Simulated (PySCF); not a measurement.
# C$_{2}$H$_{6}$Al$_{2}$Cl$_{3}$F: what the fields show

Input

```
{"job": {"kind": "uv", "xc": "wB97X-D", "basis": "def2-SVPD", "nstates": 8, "ntriplets": 3}, "charge": 0, "multiplicity": 1}
C     -2.439724     0.343217     0.613608
C     -1.454333    -0.321733    -0.365302
Al     0.299062     0.231146     0.379498
Cl     1.776589    -1.375007     0.645749
Al     3.152347    -0.363619    -0.749093
F      3.075021    -1.272096    -2.126481
Cl     4.852502     0.288195     0.119991
Cl     1.651784     1.221122    -1.046449
H     -2.305515     1.424776     0.614054
H     -3.476956     0.128476     0.359275
H     -2.259029    -0.002781     1.631218
H     -1.656738    -1.401894    -0.378713
H     -1.690006     0.023866    -1.381645
H      0.474319     1.075859     1.662125
```

Launched as:

```sh
OMP_NUM_THREADS=1 python probes_run.py task.json out
```

Geometry: GFN2-xTB.

Level of theory: PySCF, wB97X-D/def2-SVPD, SCF density, gas phase.

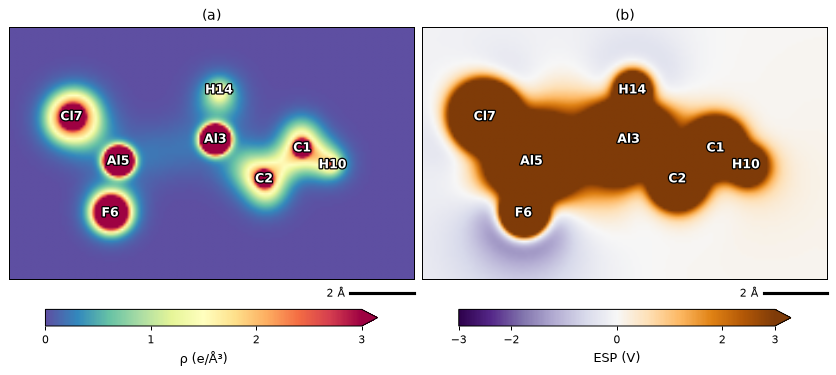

Figure 1. (a) electron density; (b) electrostatic potential on the plane of atoms C2, C1 and H10.

Question: Interpret the plot.

Answer: The plane passes through C, Al, F, Cl and H nuclei.
C–C (1.54 Å): ρ at the midpoint is about 1.6 e/Å³.
Al–F (1.65 Å): ρ at the midpoint is about 0.82 e/Å³.
C–Al (1.98 Å): ρ at the midpoint is about 0.72 e/Å³.
Al–Cl (2.02 Å): ρ at the midpoint is about 0.82 e/Å³.
C–H (1.09 Å): ρ is about 1.9 e/Å³ halfway.
In this plane, outside the dense part of the molecule, the potential is most negative (−1.4 V) near F6.

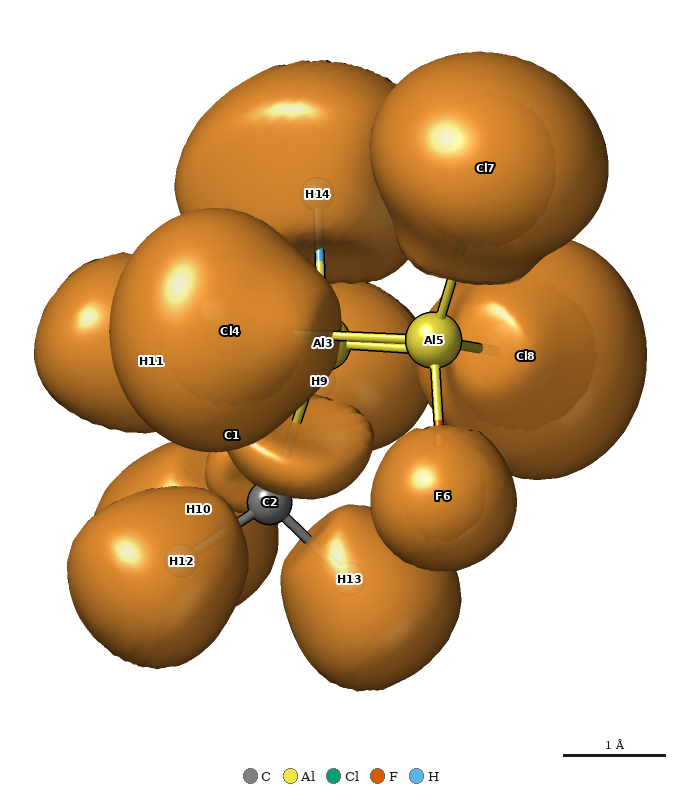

Figure 2. Isosurface of the ELF at 0.8 (orange), seen at an oblique angle. Only the valence region is drawn (cores and ρ < 0.01 e/Å³ removed).

Question: Identify the bonds, lone pairs and shells in this picture.

Answer: The ELF exceeds this value in one region between bonded Al–C atoms (shared pairs), one region between bonded C–C atoms (shared pairs), six regions around hydrogen nuclei, three regions on Cl in which the atom's valence shell and bonds are merged and one region wrapped around F (its valence shell). Profiles from the grid: C–C (1.54 Å): the ELF peaks at about 0.95 between the atoms (localised, covalent bonding). Al–F (1.65 Å): the ELF peaks at about 0.85 in the valence shell of F, 0.5 Å from its nucleus, and is about 0.30 at the midpoint.

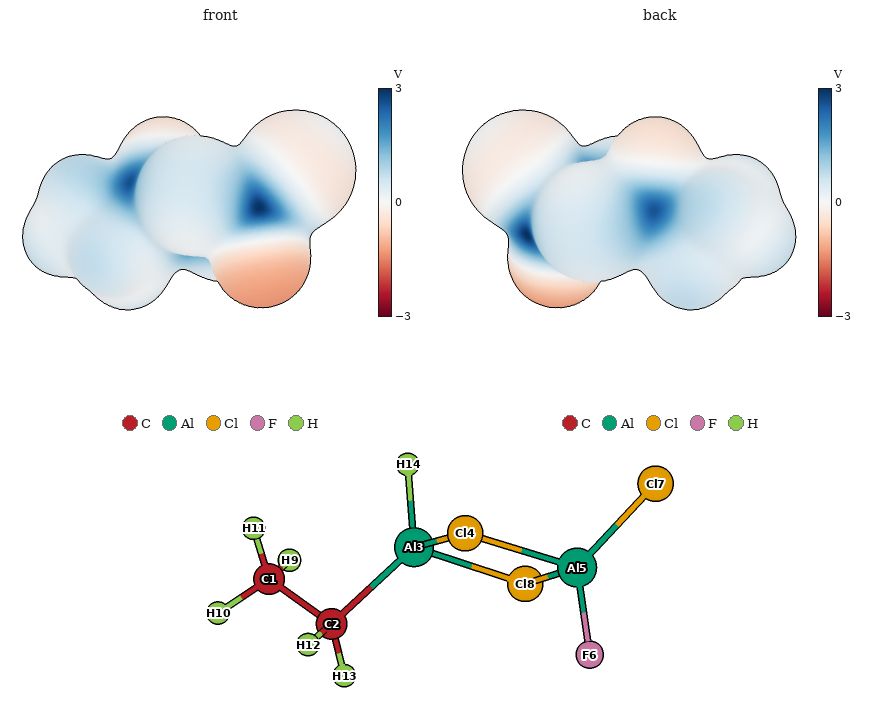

Figure 3. The electrostatic potential painted on the density surface at 0.002 e/bohr³, seen from the front and from behind; red is negative and blue positive. The bare structure is drawn below in the same view.

Question: Where is the surface potential most negative and most positive?

Answer: The most negative region (about −1.3 V) lies over F6, the most positive (about +2.6 V) over Al3 and Al5.

Question: What dipole moment does the calculation give?

Answer: Its dipole moment is 1.93 D.

The TDDFT wB97X-D/def2-SVPD run behind this (14 atoms in its input) needed 51 s of wall time on one thread of AMD EPYC 9R14, with a peak memory of 1.1 GiB. The host was shared, so the time is rough.
